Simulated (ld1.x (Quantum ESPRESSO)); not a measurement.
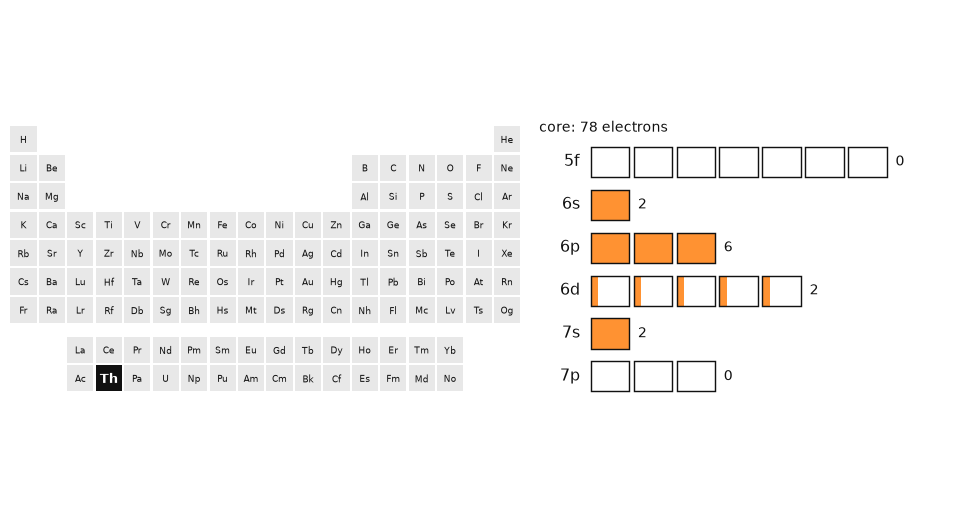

Left, the place of thorium in the periodic table; right, the valence shells of the reference configuration: a box for each of the 2l + 1 orbitals, shaded by the share of the shell that is filled, with the electron count at the right.

**Pseudopotential generation: Th (part 1 of 2)**

- system: thorium (Th, Z = 90), core [Xe] 4f14 5d10, reference valence 5f0 6s2 6p6 6d2 7s2 7p0, valence charge 12.
- method: ultrasoft potential, PBE, fully relativistic, made with ld1.x (Quantum ESPRESSO) 7.5

Input file:
```
 &input
   title='Th', zed=90., rel=2, dft='PBE', iswitch=3,
   config='[Rn] 5f0 6d2 7s2 7p0', rel_dist='average',
   nld=7, rlderiv=3.70, eminld=-5.0, emaxld=5.0, deld=0.02
 /
 &inputp
   pseudotype=3, tm=.true., lloc=-2, rcloc=3.35,
   nlcc=.false.,
   which_augfun='PSQ', rmatch_augfun_nc=.true.,
   file_pseudopw='Th.UPF', file_wfcaegen='ae.wfc', file_wfcncgen='nc.wfc', file_beta='beta', file_chi='chi', file_wfcusgen='us.wfc'
 /
8
6S  1  0   2.00   0.00  2.60  2.75  0.0
7S  2  0   2.00   0.00  2.60  2.75  0.0
6P  2  1   6.00   0.00  2.90  3.40  0.0
7P  3  1   0.00   0.00  2.90  3.40  0.0
6D  3  2   2.00   0.00  2.00  2.65  0.0
6D  3  2   0.00   0.20  2.00  2.65  0.0
5F  4  3   0.00   0.00  1.85  2.15  0.0
5F  4  3   0.00   0.60  1.85  2.15  0.0
 &test
   configts(1)='5f0 6s2 6p6 6d2 7s2 7p0'
 /
```

Input of the test run:
```
 &input
   title='Th', zed=90., rel=2, dft='PBE', iswitch=2,
   config='[Rn] 5f0 6d2 7s2 7p0', rel_dist='average'
 /
 &test
   file_pseudo='Th.UPF', nconf=8,
   configts(1)='5f0 6s2 6p6 6d2 7s2 7p0',
   configts(2)='5f0 6s2 6p6 6d2 7s1 7p0',
   configts(3)='5f0 6s2 6p6 6d2 7s0 7p0',
   configts(4)='5f0 6s2 6p6 6d1 7s0 7p0',
   configts(5)='5f0 6s2 6p6 6d2 7s1 7p1',
   configts(6)='5f1 6s2 6p6 6d1 7s1 7p0',
   configts(7)='5f0 6s2 6p6 6d2 7s1.5 7p0',
   configts(8)='5f1 6s2 6p6 6d1 7s2 7p0'
 /
```

Command:
```bash
ld1.x < Th.in > Th.out
```

Output:
```
     Program LD1 v.7.5
 classical turning point too close to mesh           7           0          -1
 classical turning point too close to mesh           7           1           1
 classical turning point too close to mesh           7           1          -2
     --------------------------- All-electron run ----------------------------

     Th
     dirac relativistic calculation

     atomic number is 90.00
     dft =PBE   lsd =0 sic =0 latt =0  beta=0.20 tr2=1.0E-14
     Exchange-correlation= PBE
                           (   1   4   3   4   0   0   0)
     mesh =1289 r(mesh) =  99.50325 a.u. xmin = -7.00 dx = 0.01250
     1 Ry =  13.60569312 eV, c = 137.03599908

     n l j   nl                  e(Ry)          e(Ha)          e(eV)
     Spin orbit split results
     1 0 0.5 1S 1( 2.00)     -8071.3938     -4035.6969   -109816.9066
     2 0 0.5 2S 1( 2.00)     -1494.9895      -747.4947    -20340.3681
     2 1 0.5 2P 1( 2.00)     -1440.1747      -720.0874    -19594.5755
     2 1 1.5 2P 1( 4.00)     -1187.7150      -593.8575    -16159.6862
     3 0 0.5 3S 1( 2.00)      -374.5874      -187.2937     -5096.5206
     3 1 0.5 3P 1( 2.00)      -349.7733      -174.8867     -4758.9086
     3 1 1.5 3P 1( 4.00)      -291.9470      -145.9735     -3972.1415
     4 0 0.5 4S 1( 2.00)       -94.1572       -47.0786     -1281.0740
     4 1 0.5 4P 1( 2.00)       -83.0706       -41.5353     -1130.2336
     4 1 1.5 4P 1( 4.00)       -68.1679       -34.0840      -927.4717
     3 2 1.5 3D 1( 4.00)      -252.4884      -126.2442     -3435.2798
     3 2 2.5 3D 1( 6.00)      -240.6302      -120.3151     -3273.9409
     5 0 0.5 5S 1( 2.00)       -20.7202       -10.3601      -281.9131
     5 1 0.5 5P 1( 2.00)       -16.5064        -8.2532      -224.5815
     5 1 1.5 5P 1( 4.00)       -13.0937        -6.5469      -178.1490
     4 2 1.5 4D 1( 4.00)       -50.4612       -25.2306      -686.5599
     4 2 2.5 4D 1( 6.00)       -47.7066       -23.8533      -649.0820
     6 0 0.5 6S 1( 2.00)        -3.3538        -1.6769       -45.6301
     5 2 1.5 5D 1( 4.00)        -6.9433        -3.4717       -94.4690
     5 2 2.5 5D 1( 6.00)        -6.4413        -3.2206       -87.6378
     4 3 2.5 4F 1( 6.00)       -24.4846       -12.2423      -333.1306
     4 3 3.5 4F 1( 8.00)       -23.7824       -11.8912      -323.5767
     6 1 0.5 6P 1( 2.00)        -2.1415        -1.0708       -29.1366
     6 1 1.5 6P 1( 4.00)        -1.5662        -0.7831       -21.3089
     5 3 2.5 5F 1( 0.00)        -0.2973        -0.1487        -4.0456
     5 3 3.5 5F 1( 0.00)        -0.2494        -0.1247        -3.3937
     6 2 1.5 6D 1( 0.80)        -0.2497        -0.1248        -3.3970
     6 2 2.5 6D 1( 1.20)        -0.2115        -0.1057        -2.8776
     7 0 0.5 7S 1( 2.00)        -0.3248        -0.1624        -4.4188
     7 1 0.5 7P 1( 0.00)        -0.1256        -0.0628        -1.7092
     7 1 1.5 7P 1( 0.00)        -0.0821        -0.0410        -1.1166
     Averaged results
     1 0     1S 1( 2.00)     -8071.3938     -4035.6969   -109816.9066
     2 0     2S 1( 2.00)     -1494.9895      -747.4947    -20340.3681
     2 1     2P 1( 6.00)     -1271.8683      -635.9341    -17304.6493
     3 0     3S 1( 2.00)      -374.5874      -187.2937     -5096.5206
     3 1     3P 1( 6.00)      -311.2225      -155.6112     -4234.3972
     4 0     4S 1( 2.00)       -94.1572       -47.0786     -1281.0740
     4 1     4P 1( 6.00)       -73.1355       -36.5677      -995.0590
     3 2     3D 1(10.00)      -245.3735      -122.6867     -3338.4765
     5 0     5S 1( 2.00)       -20.7202       -10.3601      -281.9131
     5 1     5P 1( 6.00)       -14.2313        -7.1156      -193.6265
     4 2     4D 1(10.00)       -48.8085       -24.4042      -664.0731
     6 0     6S 1( 2.00)        -3.3538        -1.6769       -45.6301
     5 2     5D 1(10.00)        -6.6421        -3.3210       -90.3703
     4 3     4F 1(14.00)       -24.0834       -12.0417      -327.6712
     6 1     6P 1( 6.00)        -1.7579        -0.8790       -23.9181
     5 3     5F 1( 0.00)        -0.2700        -0.1350        -3.6731
     6 2     6D 1( 2.00)        -0.2268        -0.1134        -3.0853
     7 0     7S 1( 2.00)        -0.3248        -0.1624        -4.4188
     7 1     7P 1( 0.00)        -0.0966        -0.0483        -1.3141

     final scf error:  5.9E-15 reached in  31 iterations

     Etot =  -53073.063199 Ry,  -26536.531600 Ha, -722095.810984 eV

     Ekin =   64379.073157 Ry,   32189.536578 Ha,  875921.912915 eV
     Encl = -136391.894115 Ry,  -68195.947057 Ha,-1855706.255790 eV
     Eh   =   19858.851182 Ry,    9929.425591 Ha,  270193.434963 eV
     Exc  =    -919.093423 Ry,    -459.546712 Ha,  -12504.903071 eV

     normalization and overlap integrals

     s(1S/1S) =  1.000000  <r> =   0.0141  <r2> =    0.0003  r(max) =   0.0084
     s(2S/2S) =  1.000000  <r> =   0.0584  <r2> =    0.0041  r(max) =   0.0498
     s(2P/2P) =  1.000000  <r> =   0.0475  <r2> =    0.0028  r(max) =   0.0364
     s(2P/2P) =  1.000000  <r> =   0.0574  <r2> =    0.0040  r(max) =   0.0445
     s(3S/3S) =  1.000000  <r> =   0.1520  <r2> =    0.0266  r(max) =   0.1405
     s(3P/3P) =  1.000000  <r> =   0.1430  <r2> =    0.0240  r(max) =   0.1320
     s(3P/3P) =  1.000000  <r> =   0.1610  <r2> =    0.0301  r(max) =   0.1477
     s(4S/4S) =  1.000000  <r> =   0.3314  <r2> =    0.1241  r(max) =   0.3167
     s(4P/4P) =  1.000000  <r> =   0.3303  <r2> =    0.1243  r(max) =   0.3128
     s(4P/4P) =  1.000000  <r> =   0.3663  <r2> =    0.1525  r(max) =   0.3457
     s(3D/3D) =  1.000000  <r> =   0.1390  <r2> =    0.0227  r(max) =   0.1151
     s(3D/3D) =  1.000000  <r> =   0.1443  <r2> =    0.0243  r(max) =   0.1195
     s(5S/5S) =  1.000000  <r> =   0.6980  <r2> =    0.5446  r(max) =   0.6621
     s(5P/5P) =  1.000000  <r> =   0.7288  <r2> =    0.5964  r(max) =   0.6789
     s(5P/5P) =  1.000000  <r> =   0.8078  <r2> =    0.7323  r(max) =   0.7503
     s(4D/4D) =  1.000000  <r> =   0.3643  <r2> =    0.1530  r(max) =   0.3329
     s(4D/4D) =  1.000000  <r> =   0.3753  <r2> =    0.1621  r(max) =   0.3457
     s(6S/6S) =  1.000000  <r> =   1.5375  <r2> =    2.6388  r(max) =   1.4193
     s(5D/5D) =  1.000000  <r> =   0.9136  <r2> =    0.9481  r(max) =   0.8189
     s(5D/5D) =  1.000000  <r> =   0.9420  <r2> =    1.0079  r(max) =   0.8502
     s(4F/4F) =  1.000000  <r> =   0.3676  <r2> =    0.1589  r(max) =   0.2938
     s(4F/4F) =  1.000000  <r> =   0.3732  <r2> =    0.1635  r(max) =   0.2975
     s(6P/6P) =  1.000000  <r> =   1.7201  <r2> =    3.3227  r(max) =   1.5491
     s(6P/6P) =  1.000000  <r> =   1.9463  <r2> =    4.2617  r(max) =   1.7336
     s(5F/5F) =  1.000000  <r> =   1.5851  <r2> =    3.1488  r(max) =   1.1334
     s(5F/5F) =  1.000000  <r> =   1.6351  <r2> =    3.3752  r(max) =   1.1621
     s(6D/6D) =  1.000000  <r> =   3.0570  <r2> =   11.0242  r(max) =   2.3695
     s(6D/6D) =  1.000000  <r> =   3.2327  <r2> =   12.3743  r(max) =   2.4910
     s(7S/7S) =  1.000000  <r> =   4.0688  <r2> =   18.6777  r(max) =   3.5349
     s(7P/7P) =  1.000000  <r> =   5.3341  <r2> =   32.5849  r(max) =   4.4269
     s(7P/7P) =  1.000000  <r> =   6.2252  <r2> =   44.4784  r(max) =   5.0794

     ------------------------ End of All-electron run ------------------------

     --------------------- Generating US pseudopotential ---------------------

      Generating local potential from pseudized AE potential:
      Matching radius rcloc =   3.3500
      Enforcing V''(0)=0 (lloc=-2)

      Local pseudo, rcloc= 3.321 Estimated cut-off energy=     2.96 Ry

     Fully relativistic calculation: |psi|^2

     Wfc 6S LC norm =  0.99973244 SC norm =  0.00026755 missing  0.00000001

     Wfc 7S LC norm =  0.99996252 SC norm =  0.00003592 missing  0.00000156

     Wfc 6P LC norm =  0.99978652 SC norm =  0.00021346 missing  0.00000002

     Wfc 6P LC norm =  0.99983203 SC norm =  0.00016783 missing  0.00000014

     Wfc 7P LC norm =  0.99997941 SC norm =  0.00002042 missing  0.00000017

     Wfc 7P LC norm =  0.99998504 SC norm =  0.00001301 missing  0.00000194

     Wfc 6D LC norm =  0.99993146 SC norm =  0.00006851 missing  0.00000002

     Wfc 6D LC norm =  0.99993875 SC norm =  0.00005878 missing  0.00000247

     Wfc 5F LC norm =  0.99974940 SC norm =  0.00025060 missing  0.00000000

     Wfc 5F LC norm =  0.99976122 SC norm =  0.00023842 missing  0.00000036
      Wfc-us  6S rcutus= 2.719  Estimated cut-off energy=     7.78 Ry
      Wfc-us  7S rcutus= 2.719  Estimated cut-off energy=    15.76 Ry
      Wfc-us  6P rcutus= 3.405  Estimated cut-off energy=     7.79 Ry
      Wfc-us  6P rcutus= 3.405  Estimated cut-off energy=     7.58 Ry
      Wfc-us  7P rcutus= 3.405  Estimated cut-off energy=     5.98 Ry
      Wfc-us  7P rcutus= 3.405  Estimated cut-off energy=    14.15 Ry
      Wfc-us  6D rcutus= 2.652  Estimated cut-off energy=    16.00 Ry
      Wfc-us  6D rcutus= 2.652  Estimated cut-off energy=    15.90 Ry
      Wfc-us  6D rcutus= 2.652  Estimated cut-off energy=    17.03 Ry
      Wfc-us  6D rcutus= 2.652  Estimated cut-off energy=    16.74 Ry
      Wfc-us  5F rcutus= 2.171  Estimated cut-off energy=    33.77 Ry
      Wfc-us  5F rcutus= 2.171  Estimated cut-off energy=    33.70 Ry
      Wfc-us  5F rcutus= 2.171  Estimated cut-off energy=    50.49 Ry
      Wfc-us  5F rcutus= 2.171  Estimated cut-off energy=    48.39 Ry

     Q pseudized with Bessel functions
     Expected ecutrho=     185.2915 due to l1=  3   l2=  3

     ------------------- End of pseudopotential generation -------------------

 classical turning point too close to mesh           7           0          -1
 classical turning point too close to mesh           7           1           1
 classical turning point too close to mesh           7           1          -2
     --------------------------- All-electron run ----------------------------

     Th
     dirac relativistic calculation

     atomic number is 90.00
     dft =PBE   lsd =0 sic =0 latt =0  beta=0.20 tr2=1.0E-14
     Exchange-correlation= PBE
                           (   1   4   3   4   0   0   0)
     mesh =1289 r(mesh) =  99.50325 a.u. xmin = -7.00 dx = 0.01250
     1 Ry =  13.60569312 eV, c = 137.03599908

     n l j   nl                  e(Ry)          e(Ha)          e(eV)
     Spin orbit split results
     1 0 0.5 1S 1( 2.00)     -8071.3938     -4035.6969   -109816.9066
     2 0 0.5 2S 1( 2.00)     -1494.9895      -747.4947    -20340.3681
     2 1 0.5 2P 1( 2.00)     -1440.1747      -720.0874    -19594.5755
     2 1 1.5 2P 1( 4.00)     -1187.7150      -593.8575    -16159.6862
     3 0 0.5 3S 1( 2.00)      -374.5874      -187.2937     -5096.5206
     3 1 0.5 3P 1( 2.00)      -349.7733      -174.8867     -4758.9086
     3 1 1.5 3P 1( 4.00)      -291.9470      -145.9735     -3972.1415
     4 0 0.5 4S 1( 2.00)       -94.1572       -47.0786     -1281.0740
     4 1 0.5 4P 1( 2.00)       -83.0706       -41.5353     -1130.2336
     4 1 1.5 4P 1( 4.00)       -68.1679       -34.0840      -927.4717
     3 2 1.5 3D 1( 4.00)      -252.4884      -126.2442     -3435.2798
     3 2 2.5 3D 1( 6.00)      -240.6302      -120.3151     -3273.9409
     5 0 0.5 5S 1( 2.00)       -20.7202       -10.3601      -281.9131
     5 1 0.5 5P 1( 2.00)       -16.5064        -8.2532      -224.5815
     5 1 1.5 5P 1( 4.00)       -13.0937        -6.5469      -178.1490
     4 2 1.5 4D 1( 4.00)       -50.4612       -25.2306      -686.5599
     4 2 2.5 4D 1( 6.00)       -47.7066       -23.8533      -649.0820
     6 0 0.5 6S 1( 2.00)        -3.3538        -1.6769       -45.6301
     5 2 1.5 5D 1( 4.00)        -6.9433        -3.4717       -94.4690
     5 2 2.5 5D 1( 6.00)        -6.4413        -3.2206       -87.6378
     4 3 2.5 4F 1( 6.00)       -24.4846       -12.2423      -333.1306
     4 3 3.5 4F 1( 8.00)       -23.7824       -11.8912      -323.5767
     6 1 0.5 6P 1( 2.00)        -2.1415        -1.0708       -29.1366
     6 1 1.5 6P 1( 4.00)        -1.5662        -0.7831       -21.3089
     5 3 2.5 5F 1( 0.00)        -0.2973        -0.1487        -4.0456
     5 3 3.5 5F 1( 0.00)        -0.2494        -0.1247        -3.3937
     6 2 1.5 6D 1( 0.80)        -0.2497        -0.1248        -3.3970
     6 2 2.5 6D 1( 1.20)        -0.2115        -0.1057        -2.8776
     7 0 0.5 7S 1( 2.00)        -0.3248        -0.1624        -4.4188
     7 1 0.5 7P 1( 0.00)        -0.1256        -0.0628        -1.7092
     7 1 1.5 7P 1( 0.00)        -0.0821        -0.0410        -1.1166
     Averaged results
     1 0     1S 1( 2.00)     -8071.3938     -4035.6969   -109816.9066
     2 0     2S 1( 2.00)     -1494.9895      -747.4947    -20340.3681
     2 1     2P 1( 6.00)     -1271.8683      -635.9341    -17304.6493
     3 0     3S 1( 2.00)      -374.5874      -187.2937     -5096.5206
     3 1     3P 1( 6.00)      -311.2225      -155.6112     -4234.3972
     4 0     4S 1( 2.00)       -94.1572       -47.0786     -1281.0740
     4 1     4P 1( 6.00)       -73.1355       -36.5677      -995.0590
     3 2     3D 1(10.00)      -245.3735      -122.6867     -3338.4765
     5 0     5S 1( 2.00)       -20.7202       -10.3601      -281.9131
     5 1     5P 1( 6.00)       -14.2313        -7.1156      -193.6265
     4 2     4D 1(10.00)       -48.8085       -24.4042      -664.0731
     6 0     6S 1( 2.00)        -3.3538        -1.6769       -45.6301
     5 2     5D 1(10.00)        -6.6421        -3.3210       -90.3703
     4 3     4F 1(14.00)       -24.0834       -12.0417      -327.6712
     6 1     6P 1( 6.00)        -1.7579        -0.8790       -23.9181
     5 3     5F 1( 0.00)        -0.2700        -0.1350        -3.6731
     6 2     6D 1( 2.00)        -0.2268        -0.1134        -3.0853
     7 0     7S 1( 2.00)        -0.3248        -0.1624        -4.4188
     7 1     7P 1( 0.00)        -0.0966        -0.0483        -1.3141

     final scf error:  5.9E-15 reached in  31 iterations

     Etot =  -53073.063199 Ry,  -26536.531600 Ha, -722095.810984 eV

     Ekin =   64379.073157 Ry,   32189.536578 Ha,  875921.912915 eV
     Encl = -136391.894115 Ry,  -68195.947057 Ha,-1855706.255790 eV
     Eh   =   19858.851182 Ry,    9929.425591 Ha,  270193.434963 eV
     Exc  =    -919.093423 Ry,    -459.546712 Ha,  -12504.903071 eV

     normalization and overlap integrals

     s(1S/1S) =  1.000000  <r> =   0.0141  <r2> =    0.0003  r(max) =   0.0084
     s(2S/2S) =  1.000000  <r> =   0.0584  <r2> =    0.0041  r(max) =   0.0498
     s(2P/2P) =  1.000000  <r> =   0.0475  <r2> =    0.0028  r(max) =   0.0364
     s(2P/2P) =  1.000000  <r> =   0.0574  <r2> =    0.0040  r(max) =   0.0445
     s(3S/3S) =  1.000000  <r> =   0.1520  <r2> =    0.0266  r(max) =   0.1405
     s(3P/3P) =  1.000000  <r> =   0.1430  <r2> =    0.0240  r(max) =   0.1320
     s(3P/3P) =  1.000000  <r> =   0.1610  <r2> =    0.0301  r(max) =   0.1477
     s(4S/4S) =  1.000000  <r> =   0.3314  <r2> =    0.1241  r(max) =   0.3167
     s(4P/4P) =  1.000000  <r> =   0.3303  <r2> =    0.1243  r(max) =   0.3128
     s(4P/4P) =  1.000000  <r> =   0.3663  <r2> =    0.1525  r(max) =   0.3457
     s(3D/3D) =  1.000000  <r> =   0.1390  <r2> =    0.0227  r(max) =   0.1151
     s(3D/3D) =  1.000000  <r> =   0.1443  <r2> =    0.0243  r(max) =   0.1195
     s(5S/5S) =  1.000000  <r> =   0.6980  <r2> =    0.5446  r(max) =   0.6621
     s(5P/5P) =  1.000000  <r> =   0.7288  <r2> =    0.5964  r(max) =   0.6789
     s(5P/5P) =  1.000000  <r> =   0.8078  <r2> =    0.7323  r(max) =   0.7503
     s(4D/4D) =  1.000000  <r> =   0.3643  <r2> =    0.1530  r(max) =   0.3329
     s(4D/4D) =  1.000000  <r> =   0.3753  <r2> =    0.1621  r(max) =   0.3457
     s(6S/6S) =  1.000000  <r> =   1.5375  <r2> =    2.6388  r(max) =   1.4193
     s(5D/5D) =  1.000000  <r> =   0.9136  <r2> =    0.9481  r(max) =   0.8189
     s(5D/5D) =  1.000000  <r> =   0.9420  <r2> =    1.0079  r(max) =   0.8502
     s(4F/4F) =  1.000000  <r> =   0.3676  <r2> =    0.1589  r(max) =   0.2938
     s(4F/4F) =  1.000000  <r> =   0.3732  <r2> =    0.1635  r(max) =   0.2975
     s(6P/6P) =  1.000000  <r> =   1.7201  <r2> =    3.3227  r(max) =   1.5491
     s(6P/6P) =  1.000000  <r> =   1.9463  <r2> =    4.2617  r(max) =   1.7336
     s(5F/5F) =  1.000000  <r> =   1.5851  <r2> =    3.1488  r(max) =   1.1334
     s(5F/5F) =  1.000000  <r> =   1.6351  <r2> =    3.3752  r(max) =   1.1621
     s(6D/6D) =  1.000000  <r> =   3.0570  <r2> =   11.0242  r(max) =   2.3695
     s(6D/6D) =  1.000000  <r> =   3.2327  <r2> =   12.3743  r(max) =   2.4910
     s(7S/7S) =  1.000000  <r> =   4.0688  <r2> =   18.6777  r(max) =   3.5349
     s(7P/7P) =  1.000000  <r> =   5.3341  <r2> =   32.5849  r(max) =   4.4269
     s(7P/7P) =  1.000000  <r> =   6.2252  <r2> =   44.4784  r(max) =   5.0794

     ------------------------ End of All-electron run ------------------------

     Computing logarithmic derivative in   3.69308
     Computing logarithmic derivative in   3.69308
     Computing the partial wave expansion
     R is outside the sphere for l=    0 j= 0.50
     R is outside the sphere for l=    0 j= 0.50
     R is outside the sphere for l=    1 j= 0.50
     R is outside the sphere for l=    1 j= 0.50
     R is outside the sphere for l=    1 j= 1.50
     R is outside the sphere for l=    1 j= 1.50
     R is outside the sphere for l=    2 j= 1.50
     R is outside the sphere for l=    2 j= 1.50
     R is outside the sphere for l=    2 j= 2.50
     R is outside the sphere for l=    2 j= 2.50
     R is outside the sphere for l=    3 j= 2.50
     R is outside the sphere for l=    3 j= 2.50
     R is outside the sphere for l=    3 j= 3.50
     R is outside the sphere for l=    3 j= 3.50

     ---------------------- Testing the pseudopotential ----------------------

     Th
     dirac relativistic calculation

     atomic number is 90.00   valence charge is 12.00
     dft =PBE   lsd =0 sic =0 latt =0  beta=0.20 tr2=1.0E-14
     mesh =1289 r(mesh) =  99.50325 xmin = -7.00 dx = 0.01250

     n l  j  nl             e AE (Ry)       e PS (Ry)    De AE-PS (Ry)
     4 3 2.5 5F   1( 0.00)       -0.29735       -0.29735        0.00000
     4 3 3.5 5F   1( 0.00)       -0.24943       -0.24943        0.00000
     1 0 0.5 6S   1( 2.00)       -3.35375       -3.35375        0.00000
     2 1 0.5 6P   1( 2.00)       -2.14150       -2.14150        0.00000
     2 1 1.5 6P   1( 4.00)       -1.56617       -1.56617        0.00000
     3 2 1.5 6D   1( 0.80)       -0.24967       -0.24967       -0.00000
     3 2 2.5 6D   1( 1.20)       -0.21150       -0.21150        0.00000
     2 0 0.5 7S   1( 2.00)       -0.32477       -0.32477        0.00000
     3 1 0.5 7P   1( 0.00)       -0.12563       -0.12562       -0.00000
     3 1 1.5 7P   1( 0.00)       -0.08207       -0.08207       -0.00000

     eps = 5.5E-15  iter =  3

     Etot =  -53073.063199 Ry,  -26536.531600 Ha, -722095.810984 eV
     Etotps =   -73.716404 Ry,     -36.858202 Ha,   -1002.962768 eV

     Ekin =      15.105329 Ry,       7.552665 Ha,     205.518475 eV
     Encl =    -123.647928 Ry,     -61.823964 Ha,   -1682.315765 eV
     Ehrt =      58.001089 Ry,      29.000545 Ha,     789.145021 eV
     Ecxc =      -8.794524 Ry,      -4.397262 Ha,    -119.655593 eV
     Epseu=     -14.380370 Ry,      -7.190185 Ha,    -195.654907 eV

     ---------------------- End of pseudopotential test ----------------------
```

(Continued in part 2.) Outcome of the run: generated; the Bessel test doesn't meet the 7s level.

The run behind this took 4.2 s (wall time) on one thread (processor not recorded).
